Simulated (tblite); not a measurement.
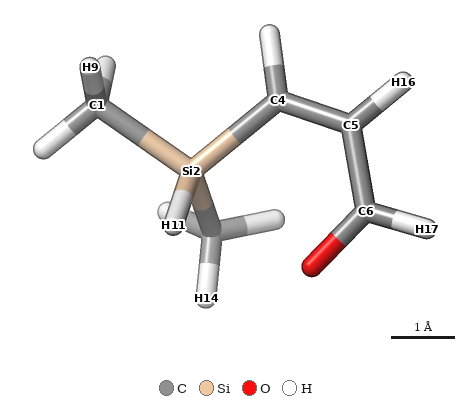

Fig. 1: The starting structure (stick view, seen at a tilt; atoms are numbered from 1 in the order of the input). Bond lengths as drawn: C–C 1.32 to 1.45 Å, C–H 1.08 to 1.13 Å, C–O 1.25 Å, C–Si 1.82 to 1.88 Å and H–Si 1.46 Å.

## C5H10OSi: geometry relaxation

- system: C5H10OSi
- method: GFN2-xTB geometry optimisation, gas phase (tblite 0.8.0)

### Input
```
{"job": {"kind": "relax", "xc": "GFN2-xTB", "basis": "xTB"}, "charge": 0, "multiplicity": 1}
C     -1.655600     1.734800    -0.015800
Si    -0.493600     0.320000     0.364400
C     -1.294600    -1.317800    -0.103900
C      0.961500     0.542100    -0.707600
C      2.091800    -0.106100    -0.511300
C      2.239400    -1.050700     0.582700
O      1.325500    -1.299000     1.403900
H     -1.956300     1.673900    -1.081100
H     -1.115400     2.676000     0.210600
H     -2.541100     1.609300     0.662500
H     -0.228400     0.401700     1.802700
H     -2.279600    -1.118300    -0.623500
H     -0.662500    -1.852800    -0.797800
H     -1.446200    -1.918400     0.790200
H      0.892100     1.245000    -1.541200
H      2.964600     0.031500    -1.156600
H      3.191200    -1.559200     0.711800
```

The first line tells a small driver script what to run in tblite; the rest is the geometry in Å.

Run on 1 CPU thread, shared host.

Run as:
```bash
OMP_NUM_THREADS=1 python <driver script> task.json out
```

### The program's output
```
step      E/eV     max force
  0    -585.46570    2.888
  1    -585.61220    3.251
  2    -585.70598    0.530
  3    -585.73598    0.444
  4    -585.78535    0.447
  5    -585.80229    0.331
  6    -585.81632    0.344
  7    -585.82382    0.252
  8    -585.82885    0.235
  9    -585.83252    0.192
 10    -585.83486    0.104
 11    -585.83635    0.092
 12    -585.83748    0.115
 13    -585.83857    0.120
 14    -585.83954    0.067
 15    -585.84028    0.075
 16    -585.84091    0.078
 17    -585.84162    0.099
 18    -585.84251    0.093
 19    -585.84352    0.072
 20    -585.84442    0.070
 21    -585.84514    0.065
 22    -585.84577    0.067
 23    -585.84635    0.058
 24    -585.84689    0.059
 25    -585.84738    0.050
 26    -585.84790    0.071
 27    -585.84849    0.080
 28    -585.84910    0.074
 29    -585.84963    0.066
 30    -585.85011    0.058
 31    -585.85059    0.068
 32    -585.85109    0.065
 33    -585.85155    0.053
 34    -585.85197    0.047
 35    -585.85245    0.054
 36    -585.85304    0.071
 37    -585.85362    0.065
 38    -585.85403    0.046
 39    -585.85431    0.044
 40    -585.85456    0.042
 41    -585.85482    0.048
 42    -585.85507    0.041
 43    -585.85527    0.035
 44    -585.85541    0.035
 45    -585.85550    0.022
 46    -585.85554    0.014
 47    -585.85556    0.011
 48    -585.85558    0.016
 49    -585.85560    0.017
 50    -585.85564    0.016
 51    -585.85568    0.014
 52    -585.85572    0.014
 53    -585.85576    0.017
 54    -585.85582    0.018
 55    -585.85590    0.020
 56    -585.85598    0.021
 57    -585.85604    0.024
 58    -585.85609    0.026
 59    -585.85617    0.025
 60    -585.85626    0.025
 61    -585.85635    0.022
 62    -585.85640    0.015
 63    -585.85643    0.013
 64    -585.85645    0.012
 65    -585.85648    0.011
 66    -585.85650    0.014
 67    -585.85653    0.015
 68    -585.85656    0.012
 69    -585.85659    0.011
 70    -585.85661    0.010
```

### Trajectory as extended XYZ (Å, eV, eV/Å), 13 of the 71 frames kept, from step=0 to step=70
```
17
Properties=species:S:1:pos:R:3:forces:R:3 step=0 energy=-585.46570
C    -1.6556    1.7348   -0.0158   -0.5400   0.2560   0.1040
Si   -0.4936    0.3200    0.3644   -0.7150  -0.5570   1.6910
C    -1.2946   -1.3178   -0.1039   -1.1610   0.0670  -0.5600
C     0.9615    0.5421   -0.7076    0.3320   0.9710  -1.1570
C     2.0918   -0.1061   -0.5113    1.4770  -0.7020  -0.0580
C     2.2394   -1.0507    0.5827   -2.2760  -0.2380   1.7620
O     1.3255   -1.2990    1.4039    1.8750   0.4680  -2.0220
H    -1.9563    1.6739   -1.0811   -0.0640   0.4770   0.8200
H    -1.1154    2.6760    0.2106   -0.8260  -0.4000  -0.3270
H    -2.5411    1.6093    0.6625    0.7400   0.5300  -0.9300
H    -0.2284    0.4017    1.8027    0.0090   0.1930   0.0390
H    -2.2796   -1.1183   -0.6235    1.0010  -0.4260   0.7050
H    -0.6625   -1.8528   -0.7978   -0.0200  -0.2750  -0.0190
H    -1.4462   -1.9184    0.7902   -0.1320  -0.0090  -0.3360
H     0.8921    1.2450   -1.5412    0.1230  -0.2030   0.2010
H     2.9646    0.0315   -1.1566   -0.1900  -0.1150   0.2090
H     3.1912   -1.5592    0.7118    0.3670  -0.0380  -0.1230
17
Properties=species:S:1:pos:R:3:forces:R:3 step=6 energy=-585.81632
C    -1.6510    1.7204   -0.0067   -0.2210   0.2620  -0.0260
Si   -0.4895    0.2881    0.4396    0.0270   0.1000   0.0370
C    -1.3096   -1.3310   -0.1148   -0.0610  -0.1020   0.0540
C     0.9940    0.5583   -0.7094    0.0070   0.0330   0.0110
C     2.1308   -0.1150   -0.5231    0.1840  -0.0140   0.0060
C     2.2342   -1.0468    0.5864    0.1160   0.0130  -0.2070
O     1.3250   -1.3012    1.3419   -0.0780  -0.0700  -0.0530
H    -1.9829    1.7301   -1.0383    0.0480  -0.1150  -0.1230
H    -1.1960    2.6855    0.1811    0.1010   0.0920   0.0370
H    -2.5450    1.6814    0.6024   -0.1150  -0.0350   0.0840
H    -0.2220    0.4369    1.8709   -0.0220   0.0750   0.0000
H    -2.2685   -1.1589   -0.5935    0.0280   0.0280  -0.0160
H    -0.6769   -1.8868   -0.7987   -0.0230  -0.0460   0.0010
H    -1.4823   -1.9494    0.7550   -0.0330  -0.1650   0.0320
H     0.9170    1.2434   -1.5465    0.0250  -0.0470   0.1210
H     3.0022    0.0042   -1.1543    0.0150  -0.0440  -0.0030
H     3.2135   -1.5469    0.6981    0.0010   0.0340   0.0450
17
Properties=species:S:1:pos:R:3:forces:R:3 step=12 energy=-585.83748
C    -1.6694    1.7415   -0.0057    0.0180  -0.0400   0.0000
Si   -0.5004    0.2981    0.4454    0.1100  -0.0350  -0.0020
C    -1.3129   -1.3426   -0.0993   -0.0250   0.0120   0.0030
C     1.0069    0.5587   -0.6942   -0.0150   0.0260  -0.0210
C     2.1511   -0.1124   -0.5277   -0.0090  -0.0070  -0.0020
C     2.2454   -1.0534    0.5702   -0.0010  -0.0080  -0.0210
O     1.3187   -1.3170    1.3038    0.0070  -0.0690  -0.0190
H    -1.9782    1.7213   -1.0462   -0.0050   0.0030  -0.0190
H    -1.2021    2.7044    0.1799   -0.0210   0.0010  -0.0080
H    -2.5680    1.6957    0.6011   -0.0180   0.0240  -0.0220
H    -0.2259    0.4619    1.8776   -0.0110   0.0230  -0.0560
H    -2.2636   -1.1594   -0.5897   -0.0380   0.0080   0.0130
H    -0.6864   -1.8971   -0.7913    0.0390   0.0150   0.0130
H    -1.4951   -1.9861    0.7529   -0.0040   0.0060   0.0370
H     0.9264    1.2450   -1.5279    0.0090   0.0180   0.0680
H     3.0208   -0.0041   -1.1646   -0.0530   0.0310   0.0090
H     3.2255   -1.5423    0.7059    0.0170  -0.0080   0.0250
17
Properties=species:S:1:pos:R:3:forces:R:3 step=18 energy=-585.84251
C    -1.6711    1.7376   -0.0113    0.0230  -0.0310  -0.0100
Si   -0.4954    0.2943    0.4419   -0.0840   0.0340   0.0230
C    -1.3192   -1.3449   -0.0908    0.0210   0.0540   0.0200
C     1.0118    0.5616   -0.6879   -0.0360   0.0270   0.0230
C     2.1528   -0.1155   -0.5278   -0.0370   0.0200  -0.0280
C     2.2493   -1.0683    0.5596   -0.0490  -0.0050   0.0380
O     1.3175   -1.3535    1.2792   -0.0090  -0.0100  -0.0230
H    -1.9742    1.7149   -1.0541    0.0000   0.0030  -0.0080
H    -1.2095    2.7037    0.1743    0.0090  -0.0130  -0.0200
H    -2.5756    1.7005    0.5888    0.0130  -0.0330  -0.0220
H    -0.2229    0.4798    1.8688    0.0400  -0.0220   0.0050
H    -2.2714   -1.1573   -0.5787    0.0170  -0.0300   0.0040
H    -0.6820   -1.8929   -0.7792   -0.0470  -0.0210   0.0050
H    -1.4997   -1.9867    0.7640    0.0060   0.0240   0.0020
H     0.9342    1.2686   -1.5028    0.0290   0.0100   0.0200
H     3.0137    0.0091   -1.1689    0.0640   0.0010   0.0010
H     3.2346   -1.5392    0.7149    0.0400  -0.0110  -0.0330
17
Properties=species:S:1:pos:R:3:forces:R:3 step=23 energy=-585.84635
C    -1.6728    1.7327   -0.0241   -0.0140   0.0190  -0.0010
Si   -0.5016    0.2993    0.4460    0.0340  -0.0230  -0.0320
C    -1.3232   -1.3384   -0.0803   -0.0240  -0.0400   0.0030
C     1.0103    0.5717   -0.6754    0.0480   0.0060   0.0040
C     2.1474   -0.1152   -0.5296    0.0340   0.0080   0.0430
C     2.2460   -1.0818    0.5487    0.0210   0.0000  -0.0290
O     1.3126   -1.3919    1.2547   -0.0010   0.0210   0.0030
H    -1.9710    1.7094   -1.0685    0.0160  -0.0160   0.0000
H    -1.2105    2.6978    0.1619   -0.0180   0.0130  -0.0080
H    -2.5796    1.6906    0.5707   -0.0140   0.0100  -0.0090
H    -0.2027    0.4856    1.8683    0.0150  -0.0270  -0.0030
H    -2.2778   -1.1650   -0.5675   -0.0130   0.0210  -0.0010
H    -0.6920   -1.8952   -0.7669   -0.0080  -0.0050   0.0140
H    -1.5007   -1.9735    0.7795    0.0080  -0.0050   0.0250
H     0.9495    1.2981   -1.4735   -0.0160   0.0270  -0.0080
H     3.0162    0.0217   -1.1621   -0.0230  -0.0070   0.0340
H     3.2430   -1.5339    0.7081   -0.0450   0.0000  -0.0360
17
Properties=species:S:1:pos:R:3:forces:R:3 step=29 energy=-585.84963
C    -1.6745    1.7291   -0.0349   -0.0020  -0.0040  -0.0050
Si   -0.4999    0.2972    0.4402    0.0250   0.0190   0.0200
C    -1.3338   -1.3420   -0.0668    0.0230   0.0270   0.0060
C     1.0208    0.5915   -0.6645   -0.0310  -0.0040  -0.0110
C     2.1536   -0.1017   -0.5190   -0.0120   0.0030  -0.0360
C     2.2411   -1.0920    0.5361    0.0160   0.0330  -0.0070
O     1.3066   -1.4143    1.2348    0.0140   0.0080  -0.0050
H    -1.9600    1.6956   -1.0825    0.0020  -0.0090  -0.0120
H    -1.2226    2.7000    0.1466    0.0030  -0.0060   0.0080
H    -2.5890    1.6867    0.5481   -0.0010  -0.0050   0.0010
H    -0.1768    0.4722    1.8602   -0.0290   0.0000  -0.0160
H    -2.2892   -1.1641   -0.5524    0.0070  -0.0180   0.0390
H    -0.7075   -1.9070   -0.7504   -0.0120  -0.0170   0.0030
H    -1.5014   -1.9646    0.8050   -0.0290   0.0040  -0.0220
H     0.9608    1.3351   -1.4480    0.0260  -0.0080   0.0140
H     3.0261    0.0332   -1.1445    0.0170   0.0410   0.0100
H     3.2387   -1.5429    0.6820   -0.0160  -0.0630   0.0130
17
Properties=species:S:1:pos:R:3:forces:R:3 step=35 energy=-585.85245
C    -1.6765    1.7238   -0.0467    0.0200  -0.0240   0.0020
Si   -0.4946    0.2986    0.4364   -0.0200  -0.0160   0.0190
C    -1.3374   -1.3415   -0.0517   -0.0220  -0.0050   0.0070
C     1.0284    0.6043   -0.6607   -0.0070   0.0060   0.0120
C     2.1615   -0.0890   -0.5169    0.0120   0.0190  -0.0010
C     2.2421   -1.0988    0.5196   -0.0310  -0.0290   0.0060
O     1.3051   -1.4216    1.2148   -0.0410   0.0160   0.0150
H    -1.9488    1.6796   -1.0978   -0.0090   0.0160   0.0030
H    -1.2332    2.6987    0.1355    0.0070  -0.0090  -0.0060
H    -2.5970    1.6796    0.5272    0.0120  -0.0220  -0.0060
H    -0.1681    0.4635    1.8558   -0.0300   0.0300   0.0040
H    -2.2985   -1.1652   -0.5243   -0.0110   0.0230  -0.0310
H    -0.7256   -1.9234   -0.7339    0.0030   0.0060  -0.0050
H    -1.5121   -1.9555    0.8237    0.0260  -0.0050   0.0380
H     0.9800    1.3686   -1.4246    0.0090  -0.0190   0.0010
H     3.0410    0.0673   -1.1255    0.0420   0.0240  -0.0250
H     3.2266   -1.5772    0.6591    0.0410  -0.0100  -0.0330
17
Properties=species:S:1:pos:R:3:forces:R:3 step=41 energy=-585.85482
C    -1.6734    1.7138   -0.0572   -0.0050   0.0040  -0.0080
Si   -0.4912    0.2936    0.4369    0.0040   0.0090  -0.0290
C    -1.3458   -1.3434   -0.0385    0.0120  -0.0020  -0.0020
C     1.0362    0.6120   -0.6533    0.0270   0.0040  -0.0030
C     2.1736   -0.0760   -0.5137    0.0060  -0.0030   0.0320
C     2.2395   -1.1060    0.5055    0.0150  -0.0070  -0.0120
O     1.2984   -1.4178    1.2010    0.0170   0.0050  -0.0150
H    -1.9431    1.6730   -1.1093    0.0060  -0.0040   0.0000
H    -1.2361    2.6910    0.1274    0.0040  -0.0120   0.0050
H    -2.5967    1.6632    0.5116    0.0080  -0.0070   0.0020
H    -0.1789    0.4721    1.8569   -0.0090   0.0230   0.0200
H    -2.3068   -1.1599   -0.5104    0.0070  -0.0090   0.0180
H    -0.7410   -1.9323   -0.7213   -0.0020   0.0020   0.0050
H    -1.5127   -1.9485    0.8458   -0.0100   0.0020  -0.0190
H     0.9953    1.3853   -1.4073   -0.0300   0.0180  -0.0070
H     3.0596    0.1009   -1.1114   -0.0310  -0.0270   0.0250
H     3.2160   -1.6090    0.6274   -0.0190   0.0050  -0.0130
17
Properties=species:S:1:pos:R:3:forces:R:3 step=47 energy=-585.85556
C    -1.6723    1.7087   -0.0648   -0.0010   0.0030   0.0010
Si   -0.4881    0.2935    0.4353   -0.0010  -0.0020   0.0040
C    -1.3472   -1.3436   -0.0317    0.0030  -0.0040   0.0000
C     1.0420    0.6209   -0.6480   -0.0020   0.0020   0.0030
C     2.1789   -0.0672   -0.5074   -0.0060  -0.0050  -0.0080
C     2.2390   -1.1105    0.4973   -0.0020   0.0030   0.0000
O     1.2967   -1.4227    1.1907    0.0040  -0.0040   0.0080
H    -1.9387    1.6682   -1.1175    0.0020  -0.0010   0.0000
H    -1.2372    2.6857    0.1237   -0.0010   0.0040  -0.0010
H    -2.5957    1.6537    0.5029   -0.0050   0.0010  -0.0040
H    -0.1848    0.4832    1.8572    0.0010   0.0050   0.0010
H    -2.3104   -1.1597   -0.4985    0.0050   0.0020  -0.0020
H    -0.7479   -1.9377   -0.7142    0.0040   0.0000  -0.0030
H    -1.5152   -1.9450    0.8544    0.0070  -0.0040   0.0010
H     0.9966    1.4000   -1.3963    0.0020   0.0030   0.0030
H     3.0666    0.1090   -1.1007   -0.0010   0.0000  -0.0010
H     3.2106   -1.6243    0.6075   -0.0090  -0.0040  -0.0030
17
Properties=species:S:1:pos:R:3:forces:R:3 step=52 energy=-585.85572
C    -1.6723    1.7091   -0.0646   -0.0020  -0.0030  -0.0040
Si   -0.4881    0.2940    0.4372   -0.0030   0.0060   0.0010
C    -1.3440   -1.3449   -0.0313    0.0030   0.0060  -0.0010
C     1.0414    0.6230   -0.6468   -0.0040  -0.0110  -0.0010
C     2.1763   -0.0689   -0.5089    0.0050   0.0060   0.0120
C     2.2369   -1.1119    0.4966   -0.0020  -0.0040  -0.0020
O     1.2980   -1.4214    1.1958   -0.0070   0.0110  -0.0030
H    -1.9367    1.6678   -1.1178    0.0020   0.0000  -0.0050
H    -1.2378    2.6867    0.1234   -0.0070  -0.0050   0.0030
H    -2.5974    1.6533    0.5004    0.0020   0.0060   0.0000
H    -0.1873    0.4893    1.8589    0.0040  -0.0030   0.0010
H    -2.3069   -1.1592   -0.4979   -0.0020  -0.0050   0.0030
H    -0.7456   -1.9378   -0.7159    0.0080   0.0060   0.0040
H    -1.5114   -1.9480    0.8540    0.0050   0.0000  -0.0040
H     0.9956    1.4027   -1.3948    0.0060  -0.0040   0.0120
H     3.0653    0.1078   -1.1002   -0.0090  -0.0060  -0.0080
H     3.2067   -1.6296    0.6021    0.0020  -0.0020  -0.0060
17
Properties=species:S:1:pos:R:3:forces:R:3 step=58 energy=-585.85609
C    -1.6746    1.7085   -0.0689   -0.0020   0.0040   0.0020
Si   -0.4896    0.2978    0.4431   -0.0020   0.0030  -0.0080
C    -1.3363   -1.3448   -0.0285   -0.0030  -0.0020   0.0030
C     1.0392    0.6258   -0.6402    0.0190   0.0140   0.0110
C     2.1721   -0.0699   -0.5072    0.0030  -0.0090  -0.0050
C     2.2310   -1.1176    0.4928    0.0060   0.0010  -0.0030
O     1.2964   -1.4172    1.2022    0.0070   0.0000  -0.0070
H    -1.9296    1.6649   -1.1244   -0.0040   0.0020   0.0060
H    -1.2438    2.6871    0.1219    0.0030   0.0010  -0.0050
H    -2.6033    1.6542    0.4903   -0.0060  -0.0080  -0.0080
H    -0.1876    0.5011    1.8628   -0.0020  -0.0080   0.0110
H    -2.3010   -1.1624   -0.4924   -0.0030  -0.0090  -0.0010
H    -0.7358   -1.9331   -0.7156    0.0050   0.0170   0.0010
H    -1.4988   -1.9526    0.8543    0.0020   0.0030   0.0050
H     0.9992    1.4126   -1.3804   -0.0090   0.0020  -0.0110
H     3.0587    0.1041   -1.1029   -0.0020  -0.0020  -0.0010
H     3.1967   -1.6464    0.5832   -0.0120  -0.0080   0.0090
17
Properties=species:S:1:pos:R:3:forces:R:3 step=64 energy=-585.85645
C    -1.6775    1.7084   -0.0730    0.0000   0.0010  -0.0010
Si   -0.4904    0.3033    0.4486    0.0060  -0.0020   0.0060
C    -1.3296   -1.3435   -0.0240    0.0040   0.0050   0.0010
C     1.0418    0.6341   -0.6303   -0.0050  -0.0020  -0.0060
C     2.1701   -0.0711   -0.5072   -0.0010   0.0000  -0.0040
C     2.2260   -1.1236    0.4877   -0.0040   0.0000   0.0050
O     1.2951   -1.4125    1.2062   -0.0070  -0.0060  -0.0020
H    -1.9244    1.6627   -1.1302   -0.0010   0.0000  -0.0050
H    -1.2497    2.6880    0.1188   -0.0050   0.0070   0.0010
H    -2.6111    1.6518    0.4774    0.0000  -0.0030   0.0040
H    -0.1902    0.5079    1.8691   -0.0110  -0.0050  -0.0020
H    -2.2968   -1.1699   -0.4863    0.0030   0.0030   0.0030
H    -0.7239   -1.9222   -0.7145    0.0000   0.0000   0.0010
H    -1.4850   -1.9556    0.8572    0.0070   0.0030   0.0010
H     1.0011    1.4225   -1.3690    0.0030   0.0020  -0.0010
H     3.0541    0.0997   -1.1073    0.0060  -0.0030  -0.0020
H     3.1834   -1.6682    0.5668    0.0050  -0.0010   0.0000
17
Properties=species:S:1:pos:R:3:forces:R:3 step=70 energy=-585.85661
C    -1.6786    1.7100   -0.0737    0.0000  -0.0010   0.0010
Si   -0.4895    0.3071    0.4509   -0.0030   0.0050  -0.0030
C    -1.3240   -1.3412   -0.0229    0.0020  -0.0020  -0.0030
C     1.0422    0.6351   -0.6302    0.0010   0.0030   0.0070
C     2.1685   -0.0737   -0.5088   -0.0010   0.0020   0.0020
C     2.2230   -1.1257    0.4875   -0.0020  -0.0040  -0.0090
O     1.2924   -1.4117    1.2075    0.0020   0.0020   0.0000
H    -1.9236    1.6631   -1.1316    0.0000   0.0010   0.0050
H    -1.2554    2.6916    0.1189   -0.0030  -0.0020   0.0000
H    -2.6129    1.6497    0.4755    0.0020  -0.0010  -0.0020
H    -0.1983    0.5072    1.8736    0.0000   0.0010  -0.0040
H    -2.2925   -1.1711   -0.4836   -0.0020   0.0030   0.0060
H    -0.7172   -1.9159   -0.7156    0.0020  -0.0050  -0.0050
H    -1.4741   -1.9557    0.8574    0.0000   0.0020   0.0010
H     1.0018    1.4244   -1.3682    0.0060  -0.0070   0.0000
H     3.0524    0.0928   -1.1106   -0.0020  -0.0010   0.0010
H     3.1791   -1.6737    0.5640   -0.0040   0.0050   0.0020
```

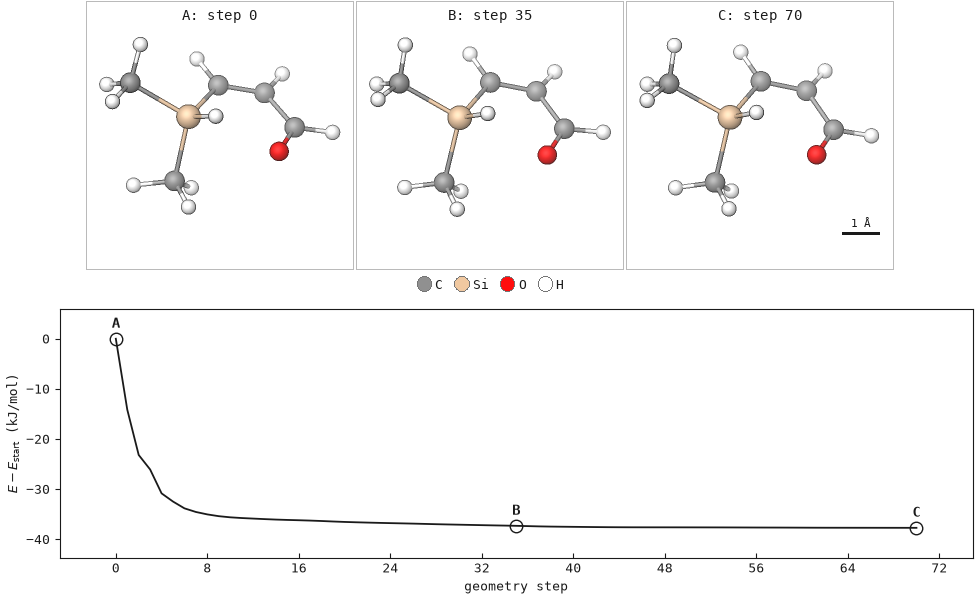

Fig. 2: Frames of the relaxation (ball-and-stick view, seen at a tilt) above the curves, on which the letters mark them (steps are counted from 0).

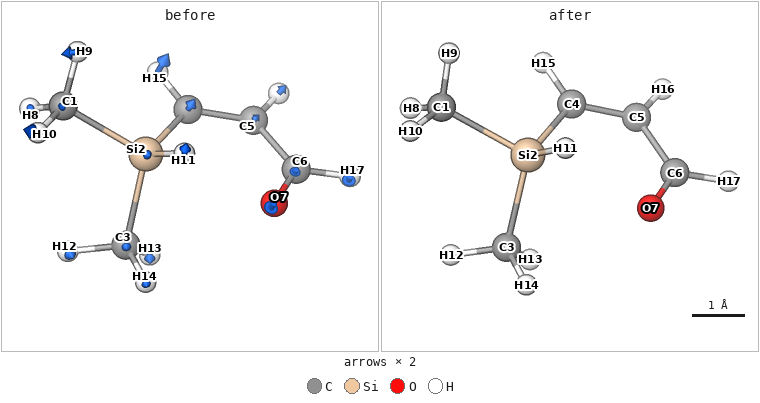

Fig. 3: Before (left) and after (right) the relaxation, at one scale (ball-and-stick view, seen at a tilt). The blue arrows give the displacements, magnified 2 times. The largest move after the best rigid fit is that of H15, 0.27 Å. Largest moves by element: H 0.27 Å, O 0.23 Å, C 0.14 Å, Si 0.09 Å. Among the contacts that change: Si2–C4 1.821 → 1.903 Å, C3–H12 1.131 → 1.086 Å, C6–O7 1.253 → 1.211 Å, C1–Si2 1.870 → 1.912 Å. Among the angles that change: C3–Si2–H11 111.7° → 116.5°, H8–C1–H9 112.0° → 107.4°, Si2–C1–H9 107.3° → 111.8°. The energy falls by 37.7 kJ/mol in 70 geometry steps. The largest force component goes from 2.3 to 0.009 eV/Å. (Atoms are counted from 1 in the order of the input.)

### Summary

```tsv
quantity	value
outcome	converged
total energy	−585.8566 eV
wall time	1.5 s
peak memory	0.18 GiB
```

Hardware used: one thread of Intel Xeon at 2.5 GHz. The machine was shared with other jobs.
